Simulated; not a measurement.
## A small benchmark: atomisation enthalpy at 298 K

8 molecules with nitrogen; the atomisation enthalpy at 298 K in kJ/mol, computed less measured. Shapes, held fixed at every level: PBE0-D4/def2-TZVP. Flexible molecules stand in one conformer, not always the lowest. Thermal terms are harmonic and unscaled (PBE0-D4/def2-TZVP); the spin-orbit lowering of the free atoms is taken from their spectra. Programs: an electronic-structure code. Measured values: Active Thermochemical Tables, CRC Handbook of Chemistry and Physics.

Levels: A = HF/def2-SVP; B = B3LYP-D4/def2-TZVPP; C = wB97X-V/def2-TZVPP.

```csv
molecule,from tabulated heats,A,B,C
N2 (SMILES N#N),945,-483,+5,+8
C2H3N (acetonitrile),2486,-741,+8,-2
C3H2N2 (malononitrile),3266,-1103,+17,+7
C2H5NO (acetamide),3484,-1064,+11,+8
C3H5N (isocyanoethane),3571,-1003,+4,-2
C2H4N2S2 (dithiooxamide),3722,-1393,+17,+13
C4H4N2 (SMILES N#CCCC#N),4475,-1389,+7,0
C4H5N (cyclopropanecarbonitrile),4247,-1203,-2,+3
```

(1) Sum up the errors.

Results:

(1) 
```csv
level,kind,mean error,mean absolute error,worst case
HF/def2-SVP,Hartree–Fock,-1047.4,1047.4,C2H4N2S2
B3LYP-D4/def2-TZVPP,global hybrid,+8.4,8.9,C3H2N2
wB97X-V/def2-TZVPP,range-separated hybrid,+4.4,5.4,C2H4N2S2
```

On this set wB97X-V/def2-TZVPP has the smallest mean absolute error and HF/def2-SVP the largest. HF/def2-SVP is too low in 8 of 8; B3LYP-D4/def2-TZVPP is too high in 7 of 8. For HF/def2-SVP the error grows with the size of the molecule. Hartree–Fock lacks correlation and underbinds. The set is small.

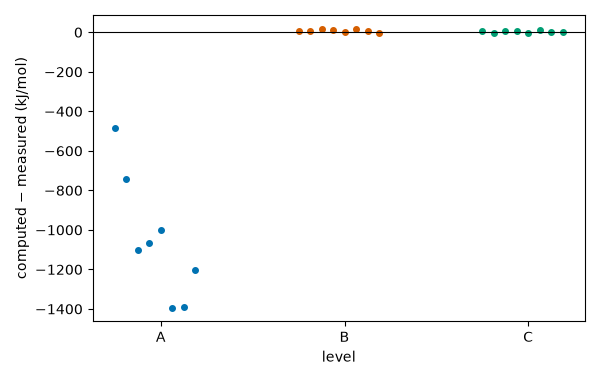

Errors of each level, one point a molecule.

Time and hardware: 32 timed runs behind this (inputs of 2 to 10 atoms) needed 0.25 s to 3.1 min of wall time each (median 3.3 s), on 2 to 4 threads of various Arm Neoverse and Intel Xeon processors (where recorded). For example: B3LYP-D4/def2-TZVPP single point (8 runs), 0.45 to 6.5 s each; wB97X-V/def2-TZVPP single point (8 runs), 1 to 9.5 s each; PBE0-D4/def2-TZVP vibrational analysis (8 runs), 2.1 s to 3.1 min each. This isn't a like-for-like benchmark. Some hosts were shared with other jobs. The program was a development build.
